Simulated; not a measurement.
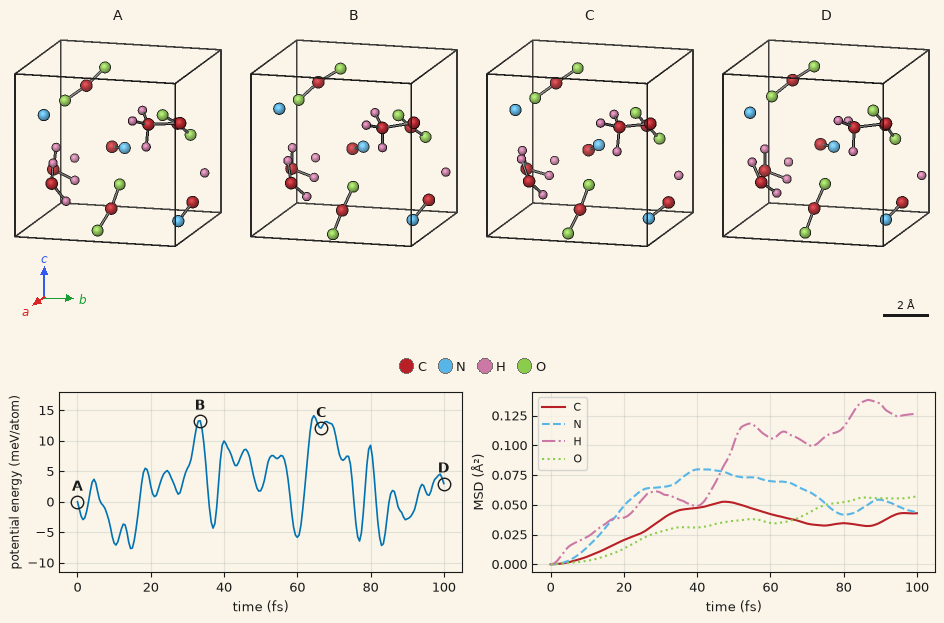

Molecular dynamics of a periodic cell with 3 CH3CN + 3 CO2 at 1.026 g/cm³, 100 fs long. It starts from the last geometry of an earlier run, with fresh velocities. Frames (A at 0 fs, B at 34 fs, C at 66 fs, D at 100 fs) and the history of the run. Style: ball-and-stick. Shown: the simulation cell, slightly off an axis.

The calculation used DFT PBE-D3(BJ), scalar-relativistic, plane waves, PAW. Run with plane-wave cutoff 420 eV; k-point mesh 1 × 1 × 1; Fermi-Dirac smearing 0.02 eV; low-accuracy preset; Langevin thermostat (NVT); set temperature 400 K; time step 0.5 fs; friction 0.05 per fs.

Input file:
```yaml
accuracy: low
crystal:
  lattice:
    - [7.447635, 0.0, 0.0]
    - [0.0, 7.447635, 0.0]
    - [0.0, 0.0, 7.447635]
  atoms:
    - { symbol: C, position: [0.76954105, 0.76758793, 0.68771411] }
    - { symbol: C, position: [0.75840824, 0.96162448, 0.70395238] }
    - { symbol: "N", position: [0.77597107, 1.11579306, 0.7076569] }
    - { symbol: H, position: [0.76135062, 0.75088327, 0.54689461] }
    - { symbol: H, position: [0.8929519, 0.70296332, 0.73075083] }
    - { symbol: H, position: [0.65446687, 0.69675027, 0.74551929] }
    - { symbol: C, position: [0.45030743, 0.08165819, 0.30402644] }
    - { symbol: C, position: [0.58990394, -0.0078703, 0.18652747] }
    - { symbol: "N", position: [0.70496044, -0.06452909, 0.0900384] }
    - { symbol: H, position: [0.32261345, -0.00943863, 0.31060682] }
    - { symbol: H, position: [0.49379866, 0.11190901, 0.45003852] }
    - { symbol: H, position: [0.39499978, 0.20055016, 0.23267569] }
    - { symbol: C, position: [-0.05244684, 0.21415764, 0.32837579] }
    - { symbol: C, position: [0.09304039, 0.34604142, 0.3846915] }
    - { symbol: "N", position: [0.19952952, 0.45577405, 0.40626219] }
    - { symbol: H, position: [0.01507187, 0.09007995, 0.28392267] }
    - { symbol: H, position: [-0.15318437, 0.19385789, 0.43192909] }
    - { symbol: H, position: [-0.11170803, 0.28693871, 0.21175469] }
    - { symbol: C, position: [0.23223034, 0.79491693, 0.58296065] }
    - { symbol: O, position: [0.35858805, 0.73828137, 0.65757914] }
    - { symbol: O, position: [0.10896451, 0.84115394, 0.49052279] }
    - { symbol: C, position: [0.31994104, 0.25096366, 0.80199844] }
    - { symbol: O, position: [0.37161109, 0.13196321, 0.71365143] }
    - { symbol: O, position: [0.27138989, 0.35364641, 0.90972704] }
    - { symbol: C, position: [0.65235366, 0.50188639, 0.13059182] }
    - { symbol: O, position: [0.73121222, 0.43887845, 0.00798424] }
    - { symbol: O, position: [0.58005329, 0.53351938, 0.26561] }
basis:
  ecutwfc: 420.0
kpoints:
  mp_grid: { grid: [1, 1, 1] }
hamiltonian:
  xc: pbe
  dispersion: d3bj
scf:
  occupations: { method: fermi_dirac, width: 0.02 }
  lower_state_search: "off"
  convergence: { dr2_threshold: 0.001 }
  max_iter: 67
md:
  timestep: 0.5
  n_steps: 200
  ensemble: nvt_langevin
  temperature: 400.0
  initial_velocities: maxwell_boltzmann
  seed: 505101
  friction: 0.05
```

Command:
```bash
dft run input.yaml --threads 1 --pin off --max-ram 3072MiB --backend cpu --events-out ev --progress --plain --runs-dir out
```

Q: What happens in this trajectory?

A: The mean temperature in the second half is 365 K (standard deviation 47 K). The potential energy still changes at the end, so equilibrium isn't shown. The potential energy in the second half lies on average 3.4 meV per atom above the first frame. Root-mean-square distances from the starting positions over the second half, with the common drift of all atoms taken out: H 0.34 Å, N 0.24 Å, O 0.22 Å, C 0.20 Å. The heavy atoms stay within a fraction of a molecule's size of their starting places; so short a run doesn't tell a liquid from a solid. The self-consistency threshold is loose, so the forces are noisy.

Limits of the set-up: the program's low-accuracy preset was used; the periodic images lie only 7.4 Å apart, so the values are limited by the cell's size.

The run took 5.1 min on 1 thread of Arm Neoverse V1, on a shared host, peak memory 0.42 GiB.
